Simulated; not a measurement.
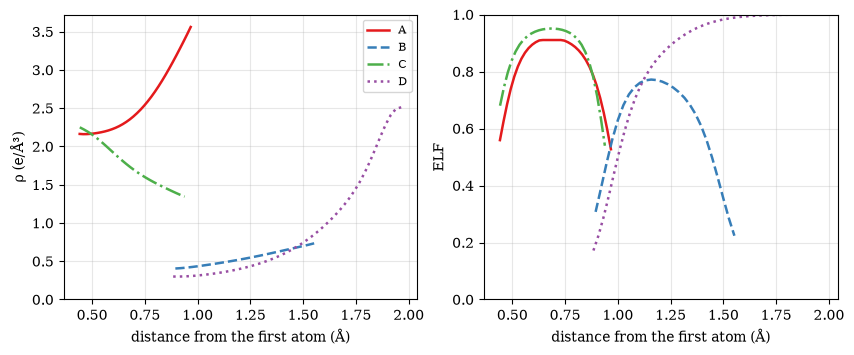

The picture shows: CH₇AlBN. Total electron density and electron localisation function along straight lines between neighbouring atoms. The curves leave out the atomic cores.

Geometry: PBE0-D4/def2-TZVP.

All numbers below come from RKS PBE0-D4/def2-TZVPP.

```yaml
atoms:
  - { symbol: N, position_ang: [-0.9399, 1.6247, 0.5228] }
  - { symbol: C, position_ang: [-0.2044, 0.7782, -0.2414] }
  - { symbol: B, position_ang: [1.0735, 0.1419, 0.1165] }
  - { symbol: Al, position_ang: [0.1557, -1.7105, -0.2759] }
  - { symbol: H, position_ang: [-0.6441, 1.8141, 1.4643] }
  - { symbol: H, position_ang: [-1.9095, 1.7883, 0.3214] }
  - { symbol: H, position_ang: [-0.6445, 0.6315, -1.2287] }
  - { symbol: H, position_ang: [1.6042, -0.4981, -0.8149] }
  - { symbol: H, position_ang: [1.6844, 0.2689, 1.1353] }
  - { symbol: H, position_ang: [0.5517, -2.9475, 0.6403] }
  - { symbol: H, position_ang: [-0.6617, -1.9484, -1.6191] }
```

**Which curve belongs to which contact (Al–B, Al–H, C–B and C–N)? The first atom named is at distance zero.**

Curve A: C–N (1.36 Å): ρ at the midpoint is about 2.4 e/Å³; the ELF peaks at about 0.90 between the atoms, as expected for localised, covalent bonding. Curve B: Al–B (2.10 Å): ρ is about 0.45 e/Å³ halfway; the ELF peaks at about 0.75 in the valence shell of B, 0.9 Å from its nucleus, and is about 0.70 at the midpoint. Curve C: C–B (1.47 Å): ρ is about 1.6 e/Å³ halfway; the ELF peaks at about 0.95 between the atoms; localised, covalent bonding. Curve D: Al4···H8 (1.96 Å): the density falls to about 0.3 e/Å³ on the way; the ELF climbs to about 1 towards the hydrogen.

Cost: the PBE0-D4/def2-TZVPP single point behind this (11 atoms in its input) took 3.8 s of wall time on 2 threads of Arm Neoverse V1. Command: `dft run in.yaml --threads 2 --pin off --events-out ev --progress --plain --max-ram 4352MiB`. The host was shared, and the program was a development build.
